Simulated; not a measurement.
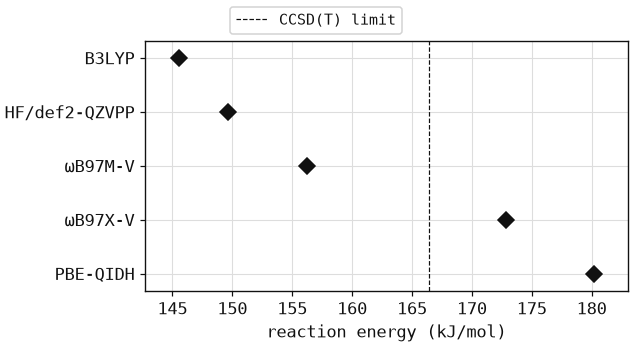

Electronic reaction energy of GeSiNH₇ (N[SiH2][GeH3]) → GeH₄ ([GeH4]) + SiNH₃ (N[SiH]) [singlet] (SMILES in brackets) at several levels (functionals in def2-TZVPP unless a basis is named), isolated molecules at PBE0-D4 triple-zeta geometries, minima by their frequencies, no zero-point or thermal terms. The line is frozen-core CCSD(T) at the basis limit (MP2 extrapolated from triple and quadruple zeta, plus CCSD(T) less MP2 in a smaller set). PBE-QIDH holds a correlation term that converges slowly with the basis, so part of the distance to the limit is basis error. No dispersion term is added to B3LYP and PBE-QIDH. The limit lies 7.9 kJ/mol from CCSD(T)/def2-TZVPP, so the line itself is uncertain by a part of that.

**What range do the values span, the line included?**

From 145.5 kJ/mol (B3LYP) to 180.2 kJ/mol (PBE-QIDH).

**Which level comes closest to the line (CCSD(T) limit), and which misses most?**

Closest ωB97X-V (172.8 kJ/mol), against 166.4 kJ/mol; farthest B3LYP (145.5 kJ/mol).

Caveats: no scalar relativity up to krypton; outer-core shells are correlated without core-valence functions, which makes the correlated values less sure.
